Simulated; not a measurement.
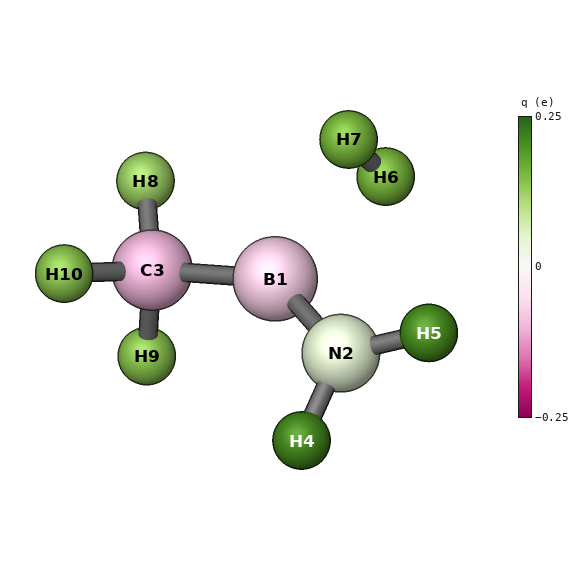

Atoms are coloured by their Mulliken charges. The species has charge +1 and is a spin singlet. The computed structure is the end point of a PBE-D4/def2-SVP optimisation. No frequency run is at hand to confirm it as a minimum. Properties computed with RKS PBE-D4/def2-SVP.

Give the Mulliken charges atom by atom.

```json
{"atom": "B1", "value (e)": "−0.07"}
{"atom": "N2", "value (e)": "0.04"}
{"atom": "C3", "value (e)": "−0.10"}
{"atom": "H4", "value (e)": "0.21"}
{"atom": "H5", "value (e)": "0.20"}
{"atom": "H6", "value (e)": "0.16"}
{"atom": "H7", "value (e)": "0.16"}
{"atom": "H8", "value (e)": "0.12"}
{"atom": "H9", "value (e)": "0.14"}
{"atom": "H10", "value (e)": "0.14"}
```

Mulliken values depend strongly on the basis set and can even reverse the polarity of a bond.

The run behind this (10 atoms in its input) took 12 s of wall time on 2 threads of Arm Neoverse V2. Command: `dft run in.yaml --threads 2 --pin off --events-out ev --progress --plain --max-ram 4352MiB`. The host was shared with other jobs. The program was a development build.
